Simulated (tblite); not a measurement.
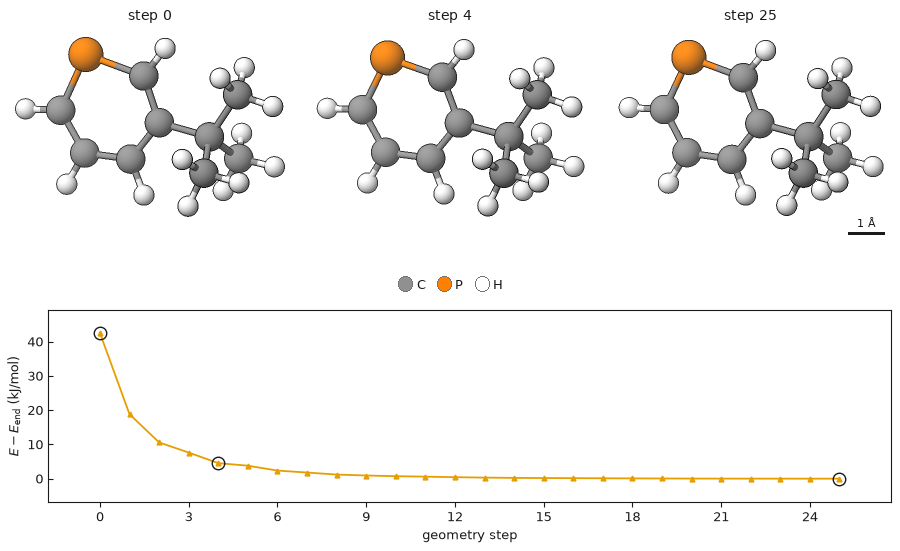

Frames of a relaxation of C9H13P, marked on the history of the run. Style: ball-and-stick. Shown at a tilt.

Computed with GFN2-xTB geometry optimisation, gas phase (tblite). 

Describe the path.

Answer. Over 25 geometry steps the energy falls by 42.5 kJ/mol. The atom that moves furthest after the best rigid fit is the P atom (0.12 Å). Largest moves by element: P 0.12 Å, H 0.12 Å, C 0.12 Å. Among the contacts that change: C–P 1.850 → 1.734 Å, C–P 1.833 → 1.730 Å, C–C 1.560 → 1.526 Å, C–C 1.413 → 1.383 Å. Bond angles that change, for instance: C–C–H 122.1° → 119.0°, H–C–H 105.8° → 108.1°, C–C–H 114.9° → 117.0°. From step 0 to 4: the P atom moves most (0.11 Å), energy −38.0 kJ/mol. From step 4 to 25: C and H atoms move most (0.06 Å), energy −4.53 kJ/mol.

```json
{"step": "0", "E − E(0), kJ/mol": "0.00"}
{"step": "1", "E − E(0), kJ/mol": "-23.69"}
{"step": "2", "E − E(0), kJ/mol": "-31.92"}
{"step": "3", "E − E(0), kJ/mol": "-34.87"}
{"step": "4", "E − E(0), kJ/mol": "-37.97"}
{"step": "5", "E − E(0), kJ/mol": "-38.71"}
{"step": "6", "E − E(0), kJ/mol": "-40.14"}
{"step": "7", "E − E(0), kJ/mol": "-40.71"}
{"step": "8", "E − E(0), kJ/mol": "-41.30"}
{"step": "9", "E − E(0), kJ/mol": "-41.57"}
{"step": "10", "E − E(0), kJ/mol": "-41.77"}
{"step": "11", "E − E(0), kJ/mol": "-41.92"}
{"step": "12", "E − E(0), kJ/mol": "-42.07"}
{"step": "13", "E − E(0), kJ/mol": "-42.19"}
{"step": "14", "E − E(0), kJ/mol": "-42.27"}
{"step": "15", "E − E(0), kJ/mol": "-42.32"}
{"step": "16", "E − E(0), kJ/mol": "-42.35"}
{"step": "17", "E − E(0), kJ/mol": "-42.39"}
{"step": "18", "E − E(0), kJ/mol": "-42.42"}
{"step": "19", "E − E(0), kJ/mol": "-42.45"}
{"step": "20", "E − E(0), kJ/mol": "-42.47"}
{"step": "21", "E − E(0), kJ/mol": "-42.48"}
{"step": "22", "E − E(0), kJ/mol": "-42.49"}
{"step": "23", "E − E(0), kJ/mol": "-42.49"}
{"step": "24", "E − E(0), kJ/mol": "-42.50"}
{"step": "25", "E − E(0), kJ/mol": "-42.50"}
```
